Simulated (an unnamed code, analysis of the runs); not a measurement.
# Scatterers in a linear Tc chain, part 3 of 4

Aim: how strongly do single defects scatter electrons in this chain?

unnamed code; DFT PBE, plane waves, PAW; relaxation of a chain's period (the session's first sound run).

So far. Step 3 (The wire at its relaxed period): At the computed energy nearest the Fermi level there are 6 channels a spin, and the thermal average gives 6.00 G₀. Step 4 (Relaxation of the scattering region): The largest force component on a free atom ends at 0.028 eV/Å, under the limit of 0.03. Li ends nearest to Tc at 2.54 Å, Tc at 3.01 Å and Tc at 3.01 Å. 3 atoms of the wire itself, hydrogen apart, moved by over 0.45 Å, up to 0.96 Å.

### Step 5. Transmission, 13 atoms, defect Li placed at the side, top site, PAW set dft+soft 2

This step: DFT PBE, plane waves, PAW; transmission of a junction in a chain (unnamed code).

The cell is now read as a scatterer between two semi-infinite leads, named by two sites one period apart. The scattering states in its self-consistent potential are matched to the leads' states at each energy. One point across is taken, as for a wire in vacuum.

The input, input.yaml:

```yaml
crystal:
  lattice:
    - [7.5, 0.0, 0.0]
    - [0.0, 7.5, 0.0]
    - [0.0, 0.0, 26.0229557235]
  atoms:
    - { symbol: Tc, position: [0.5, 0.5, 0.0] }
    - { symbol: Tc, position: [0.5, 0.5, 0.083333333] }
    - { symbol: Tc, position: [0.5, 0.5, 0.166666667] }
    - { symbol: Tc, position: [0.5, 0.5, 0.25] }
    - { symbol: Tc, position: [0.5, 0.6252553343, 0.3416838014] }
    - { symbol: Tc, position: [0.5, 0.5029102163, 0.4125045417] }
    - { symbol: Tc, position: [0.5, 0.4257049697, 0.5] }
    - { symbol: Tc, position: [0.5, 0.5029102163, 0.5874954583] }
    - { symbol: Tc, position: [0.5, 0.6252553343, 0.6583161986] }
    - { symbol: Tc, position: [0.5, 0.5, 0.75] }
    - { symbol: Tc, position: [0.5, 0.5, 0.833333333] }
    - { symbol: Tc, position: [0.5, 0.5, 0.916666667] }
    - { symbol: Li, position: [0.5, 0.7650074562, 0.5] }
kpoints:
  mp_grid: { grid: [1, 1, 5] }
scf:
  occupations: { method: fermi_dirac, width: 0.05 }
hamiltonian:
  xc: pbe
output:
  transmission:
    e_range: [-2, 2]
    de: 0.035
    kmesh: [1, 1]
    reduced_basis: true
    leads: [[11, 0]]
  dos: { projected: true, e_range: [-4, 3] }
  write_potential: true
  write_density: true
  volumetric_format: npy
  elf: true
```

Started as:

```
$ dft run input.yaml --threads 4 --pin off --max-ram 8192MiB --backend cpu --events-out ev --progress --plain --runs-dir out
```

Numbers of over 12 decimals in the logs are rounded to 6 here.

The log of the run:

```text
[...]
Crystal: 13 atoms, lattice volume = 1463.791 Å³
Basis set: ecut = 500 eV, 37295 PW (Γ)
Bands: 110, of which v1, the nominal top of the filled ones, is band 92 counted from 1 (91 counted from 0)
Symmetry: 4 space group operations
[...]
k-points: 3 of 5
[...]
SCF iter   1: F=—  HF=-64945.805942 eV  |F-HF|=—  |Δ(HF+E_count)|=         —  Δρ=4.01e-2  dr2=6.69e1  ethr=3.10e-3  ⟨swp⟩=6.0  Hψ=1168  notcnv=0
[...]
SCF iter  13: F=-64931.671383 eV  HF=-64931.671383 eV  |F-HF|=1.03e-8  |Δ(HF+E_count)|=   6.86e-8  Δρ=7.53e-7  dr2=2.29e-8  ethr=5.46e-11  ⟨swp⟩=9.0  Hψ=927  notcnv=0
SCF 1 converged in 13 iterations: F = -64931.671383 eV  dr2 = 2.29e-8
[...]
transmission: 36 of 216 steps passed
transmission: 72 of 216 steps passed
[...]
transmission: 216 of 216 steps passed
WARN: The output density's exchange-correlation potential varies sharply where the density is thin. Do not read a vacuum level from v_tot or v_xc, or from such a field of the output density. On a cell that repeats whose density bears no net charge and no dipole along the vacuum's axis use v_es (v_loc + v_h of the components); under efield.dipole_correction with no amplitude use v_es + v_field, which holds any externa [...]
SCF converged after 13 iterations
Free energy (F): -64931.671383 eV
[...]
Internal energy: -64931.414492 eV  (E = F + TS)
E sigma→0 (E₀):  -64931.542937 eV
Entropy (-TS):   -0.256891 eV (-19.761 meV/atom)
Fermi energy:    -1.211184 eV
[...]
--- Band table (eV) ---
  k-point 0: bands = [... 88 lower, -1.4970, -1.4109, -1.2382, -1.1650, -1.1437, -1.0560, -0.9887, -0.8430, ... 14 higher]
  k-point 1: bands = [... 88 lower, -1.4471, -1.3355, -1.2503, -1.2228, -1.1941, -1.0834, -0.8985, -0.8625, ... 14 higher]
  k-point 2: bands = [... 88 lower, -1.4274, -1.3822, -1.2285, -1.1997, -1.1923, -1.1127, -0.9840, -0.9297, ... 14 higher]
--- Transmission ---
  basis      : 593 plane waves across, 36 finite elements along
  points     : 1, standing for a mesh of 1 x 1
  unconverged: the k-mesh may be too coarse, since an axis without vacuum has one point: set a kmesh with more there, and mesh_tolerance
[...]
crystal 0  : Tc1, at the sites [11, 0], period 2.1686 Å, over 15.18 Å; its Hamiltonian steps by up to 53.6 meV: too much for a lead, lay more layers or, if its atoms are ordered, name the step of that order
[...]
filled         : 34.0 meV over the level at which it is neutral
    channels       : 6.000000e0 a spin
[...]
junction   : crystal 0 to crystal 0, 0.54 to 24.40 Å
    transmission   : 2.180096e0 a spin
    error estimate : 5.859657e-4 a spin from the reduction of the transverse basis, at the most 6.453506e-3 at -0.705000 eV
    conductance    : 3.0336e14 S/m² at 300 K (3.0356e14 on every other energy)
    error estimate : 0.1 % from the energy spacing and 0.0 % from band edges of the leads and from resonances (wavevectors taken as independent; lower de), 0.0 % from the reduction of the transverse basis, 3.7 % from the steps of its leads' Hamiltonians or their offsets (lay more layers), 0.1 % from the distance to neutral
    resistance     : 2.0864e-3 Ω µm² beyond half of each lead's own
```

Wall time 90 s (4 threads of Arm Neoverse V1, shared host); peak memory 2.9 GiB; 5.5 min of CPU time.

This step gave:

| Property | Result |
| --- | --- |
| energy at zero smearing | -64931.5429 eV |
| transmission at the energy nearest the Fermi level, one spin | 2.180 |
| step of the lead's Hamiltonian | 53.6 meV |
| conductance of the junction | 2.202 G₀ |

The transmission, one spin by energy, zero at the Fermi level:

```tsv
energy (eV)	transmission, one spin
-2.0000	0.914
-1.7550	1.01
-1.5100	0.718
-1.2650	1.49
-0.9850	2.16
-0.8800	3.17
-0.7400	2.14
-0.4950	2.32
-0.3900	2.60
-0.2500	2.96
-0.0050	2.18
0.2400	2.64
0.3450	2.77
0.4850	2.37
0.7650	1.41
1.0100	1.94
1.2550	1.23
1.5000	1.59
1.7450	1.67
```

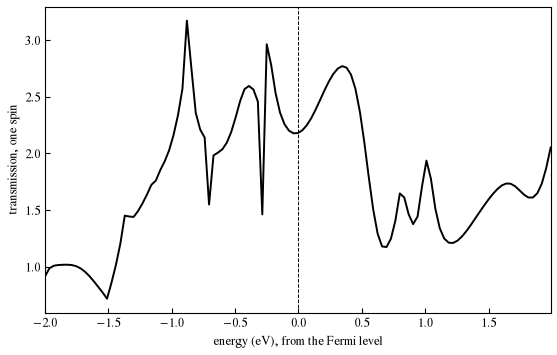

Transmission, one spin against energy.

The open channels of the lead, one spin by energy, zero at the Fermi level:

```tsv
energy (eV)	open channels of the lead, one spin
-2.000	3
-1.790	3
-1.615	3
-1.405	5
-1.195	6
-0.985	6
-0.810	6
-0.600	6
-0.390	6
-0.215	6
-0.005	6
0.205	6
0.415	6
0.590	6
0.800	4
1.010	4
1.185	4
1.395	4
1.605	4
1.815	4
```

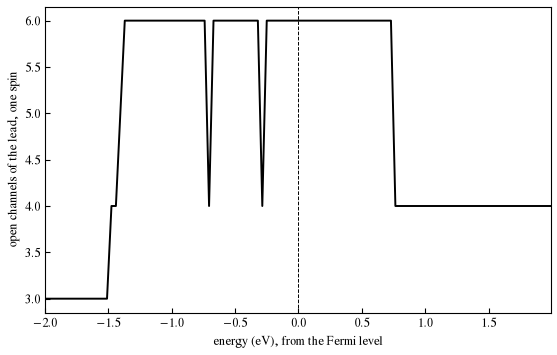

Open channels of the lead, one spin against energy.

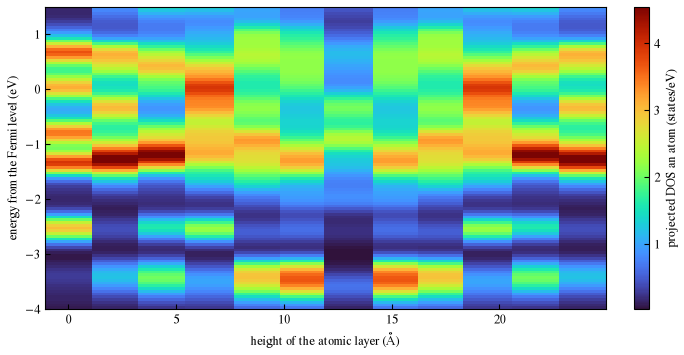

Projected DOS an atom over height of the atomic layer and energy from the Fermi level. Layers: Tc Tc Tc Tc Tc Tc LiTc Tc Tc Tc Tc Tc (hydrogen named only where alone); broadened by a Gaussian of 0.15 eV, since few k-points sample the long cell.

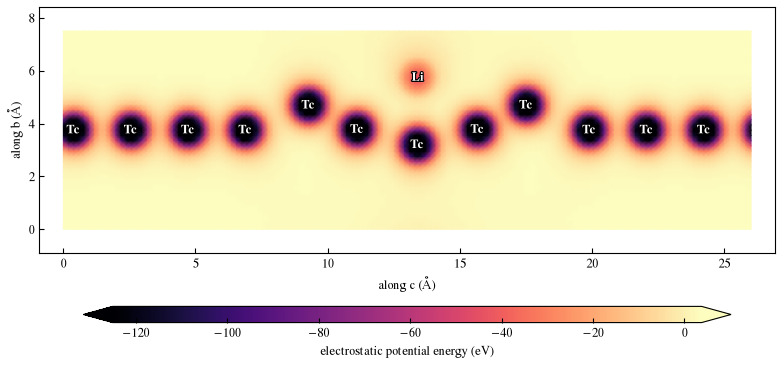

Electrostatic potential energy in the cb plane at fractional x = 0.500, with atoms of Tc and Li within 0.2 Å of it. With pseudopotentials it is smooth inside the atoms' cores, unlike the true potential.

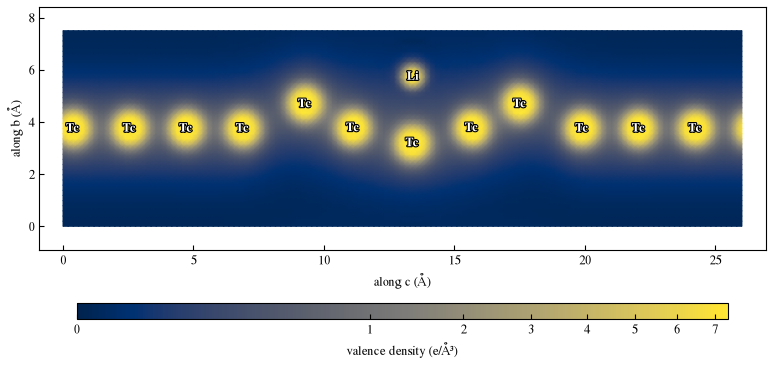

Valence density in the cb plane at fractional x = 0.500, with atoms of Tc and Li within 0.2 Å of it. It is the smooth field of the valence electrons, not physical close to the nuclei. The colour scale is stretched toward low values.

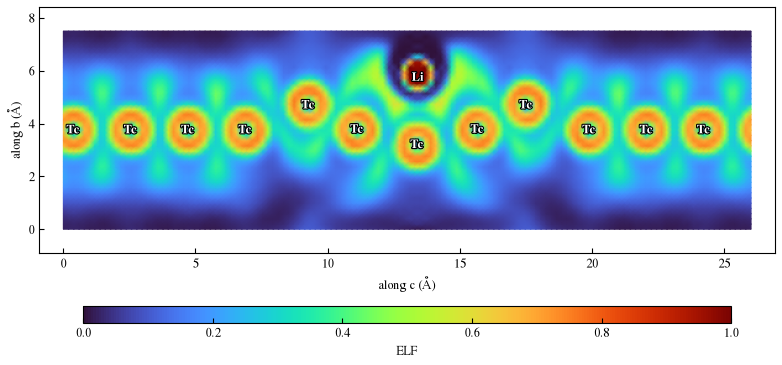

ELF in the cb plane at fractional x = 0.500, with atoms of Tc and Li within 0.2 Å of it. It is the smooth field of the valence electrons, not physical close to the nuclei.

By hand: the program gives 3.0336 × 10^14 S/m² over the cell's cross-section of 56.25 Å² = 5.625 × 10^-19 m², so one cell conducts 1.706 × 10^-4 S. Divided by G0 = 2e²/h = 7.748 × 10^-5 S this is 2.20 G0, a resistance of 5.86 kΩ.

The conductance is 2.20 G₀, with 6 channels a spin open in the lead. The lead's Hamiltonian steps by 53.6 meV, which the program calls too much for a lead.

### Step 6. Conductance and thermopower from T(E), 13 atoms

This step: Landauer integrals over the computed T(E), interpolated linearly between its energies (analysis of the runs above).

Conductance and thermopower are moments of T(E) over the thermal window; sliding the window along E stands for a gate that leaves T(E) rigid.

Numbers from this step:

| Item | Value |
| --- | --- |
| conductance at 300 K, interpolated from T(E) | 2.204 G₀ |
| thermopower at 300 K | -1.132 μV/K |
| Lorenz number over L0 | 1.029 |

T(E) held rigid; rough near sharp steps of T(E). The conductance at 300 K by shift of the leads' level:

```tsv
shift of the leads' level (eV)	conductance at 300 K (G₀)
-1.6	0.853
-1.4	1.22
-1.2	1.63
-1.0	2.14
-0.8	2.38
-0.6	2.05
-0.4	2.52
-0.2	2.57
0.0	2.20
0.2	2.54
0.4	2.67
0.6	1.51
0.8	1.51
1.0	1.72
1.2	1.24
1.4	1.44
1.6	1.70
```

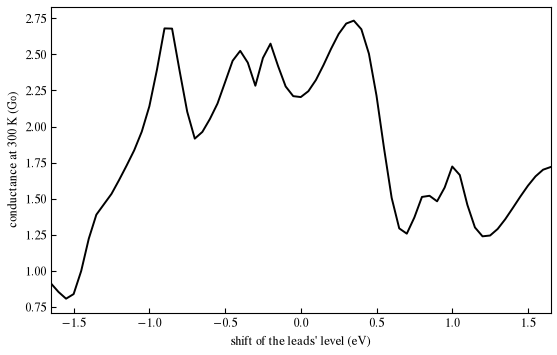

Conductance at 300 K, plotted against shift of the leads' level.

T(E) held rigid; rough near sharp steps of T(E). Table of thermopower at 300 K by shift of the leads' level:

```tsv
shift of the leads' level (eV)	thermopower at 300 K (μV/K)
-1.50	-16.9
-1.25	-8.17
-1.00	-14.4
-0.75	16.7
-0.50	-9.48
-0.25	-11.3
0.00	-1.13
0.25	-4.84
0.50	21.8
0.75	-14.1
1.00	-4.24
1.25	-2.98
1.50	-6.43
```

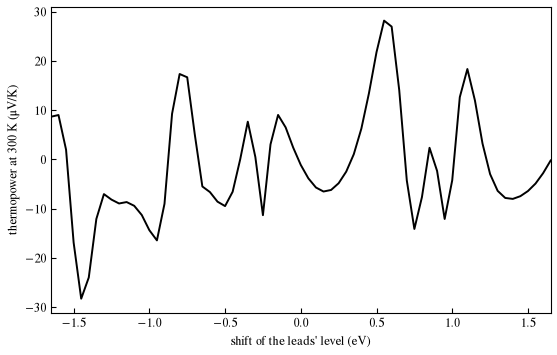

Thermopower at 300 K against shift of the leads' level.

The two levels move by half the bias each and T(E) is held rigid. Current from the zero-bias T(E) against bias:

```tsv
bias (V)	current from the zero-bias T(E) (μA)
0.000	0
0.100	17.1
0.200	34.6
0.300	52.9
0.400	72.2
0.500	92.2
0.600	112
0.700	131
0.800	152
0.900	171
1.000	190
1.100	206
1.200	221
1.300	234
1.400	246
1.500	259
1.600	273
1.700	289
1.800	305
1.900	321
2.000	336
```

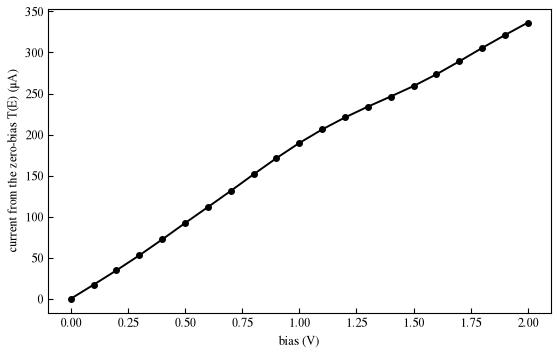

Current from the zero-bias T(E), plotted against bias.

By hand, Mott's formula: S = −(π²k²T/3e) d ln T/dE, and π²k²T/3e = 7.33 μV/K × eV at 300 K. The computed T is 2.20 at -0.075 eV and 2.25 at +0.065 eV, so d ln T/dE ≈ 0.147 per eV and S ≈ -1.08 μV/K, against -1.13 from the integrals.

The thermopower is -1.13 μV/K. The Lorenz ratio is 1.03, where the Wiedemann-Franz law gives 1. Moving the level by up to 0.1 eV either way gives -5.7 to 6.5 μV/K.

### Step 7. Transmission between the leads, 12 atoms, defect one atom moved sideways, not relaxed, PAW set dft

This step: DFT PBE, plane waves, PAW; transmission of a junction in a chain (unnamed code).

System of this step: linear Tc chain, one atom moved sideways, not relaxed. The cell holds 12 atoms: 12 Tc. Cell: a = 7.500 Å, b = 7.500 Å, c = 26.023 Å, α = 90.0°, β = 90.0°, γ = 90.0°. Regions: held atoms, 8 atoms (8 Tc); free atoms, 4 atoms (4 Tc). Vacuum lies along a and b. The structure's axis is c.

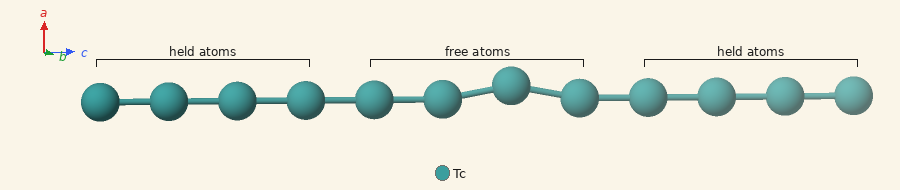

The cell of this step (technetium teal).

The transmission is computed for this geometry in the same way.

The input, input.yaml:

```yaml
crystal:
  lattice:
    - [7.5, 0.0, 0.0]
    - [0.0, 7.5, 0.0]
    - [0.0, 0.0, 26.0229557235]
  atoms:
    - { symbol: Tc, position: [0.5, 0.5, 0.0] }
    - { symbol: Tc, position: [0.5, 0.5, 0.083333333] }
    - { symbol: Tc, position: [0.5, 0.5, 0.166666667] }
    - { symbol: Tc, position: [0.5, 0.5, 0.25] }
    - { symbol: Tc, position: [0.5, 0.5, 0.333333333] }
    - { symbol: Tc, position: [0.5, 0.5, 0.416666667] }
    - { symbol: Tc, position: [0.553333333, 0.5, 0.5] }
    - { symbol: Tc, position: [0.5, 0.5, 0.583333333] }
    - { symbol: Tc, position: [0.5, 0.5, 0.666666667] }
    - { symbol: Tc, position: [0.5, 0.5, 0.75] }
    - { symbol: Tc, position: [0.5, 0.5, 0.833333333] }
    - { symbol: Tc, position: [0.5, 0.5, 0.916666667] }
kpoints:
  mp_grid: { grid: [1, 1, 5] }
scf:
  occupations: { method: fermi_dirac, width: 0.05 }
hamiltonian:
  xc: pbe
output:
  transmission:
    e_range: [-2, 2]
    de: 0.035
    kmesh: [1, 1]
    reduced_basis: true
    leads: [[11, 0]]
  dos: { projected: true, e_range: [-4, 3] }
  write_potential: true
  write_density: true
  volumetric_format: npy
```

The log of the run:

```text
[...]
Crystal: 12 atoms, lattice volume = 1463.791 Å³
Basis set: ecut = 500 eV, 37295 PW (Γ)
Bands: 108, of which v1, the nominal top of the filled ones, is band 90 counted from 1 (89 counted from 0)
Symmetry: 4 space group operations
[...]
k-points: 3 of 5
[...]
SCF iter   1: F=—  HF=-64736.800812 eV  |F-HF|=—  |Δ(HF+E_count)|=         —  Δρ=3.44e-2  dr2=3.83e1  ethr=3.10e-3  ⟨swp⟩=6.3  Hψ=1220  notcnv=0
[...]
SCF iter   9: F=-64725.255770 eV  HF=-64725.255770 eV  |F-HF|=8.96e-9  |Δ(HF+E_count)|=   2.77e-7  Δρ=1.65e-6  dr2=3.66e-8  ethr=5.56e-11  ⟨swp⟩=8.3  Hψ=1083  notcnv=0
SCF 1 converged in 9 iterations: F = -64725.255770 eV  dr2 = 3.66e-8
[...]
transmission: 36 of 216 steps passed
transmission: 72 of 216 steps passed
[...]
transmission: 216 of 216 steps passed
[...]
SCF converged after 9 iterations
Free energy (F): -64725.255770 eV
[...]
Internal energy: -64725.067032 eV  (E = F + TS)
E sigma→0 (E₀):  -64725.161401 eV
Entropy (-TS):   -0.188738 eV (-15.728 meV/atom)
Fermi energy:    -1.554119 eV
[...]
--- Band table (eV) ---
  k-point 0: bands = [... 86 lower, -1.9614, -1.9547, -1.5419, -1.5291, -1.4854, -1.4737, -1.2732, -1.2650, ... 14 higher]
  k-point 1: bands = [... 86 lower, -1.8349, -1.7748, -1.7348, -1.7189, -1.4508, -1.4223, -1.3543, -1.3486, ... 14 higher]
  k-point 2: bands = [... 86 lower, -1.7224, -1.7082, -1.6804, -1.5932, -1.5756, -1.4428, -1.3784, -1.2405, ... 14 higher]
--- Transmission ---
  basis      : 593 plane waves across, 36 finite elements along
  points     : 1, standing for a mesh of 1 x 1
[...]
filled         : 1.0 meV over the level at which it is neutral
    channels       : 6.000000e0 a spin
[...]
junction   : crystal 0 to crystal 0, 0.54 to 24.40 Å
    transmission   : 5.907819e0 a spin
[...]
conductance    : 8.1337e14 S/m² at 300 K (8.1333e14 on every other energy)
[...]
resistance     : 1.9499e-5 Ω µm² beyond half of each lead's own
```

The job ended after 81 s (4 threads; peak memory 2.8 GiB).

This step gave:

| Quantity | Value |
| --- | --- |
| energy at zero smearing | -64725.1614 eV |
| transmission at the energy nearest the Fermi level, one spin | 5.908 |
| step of the lead's Hamiltonian | 2 meV |
| conductance of the junction | 5.905 G₀ |

(Continued in part 4 of 4.)

[Logs are printed without paths, hosts, clocks, repeated set-up lines and the standing remarks that a program may print on its own settings, such as how far it seeks lower states.]

[Hosts, paths, dates, database ids (printed as entryN), source tags and the programs' standing remarks are cut or masked in the printed files.]
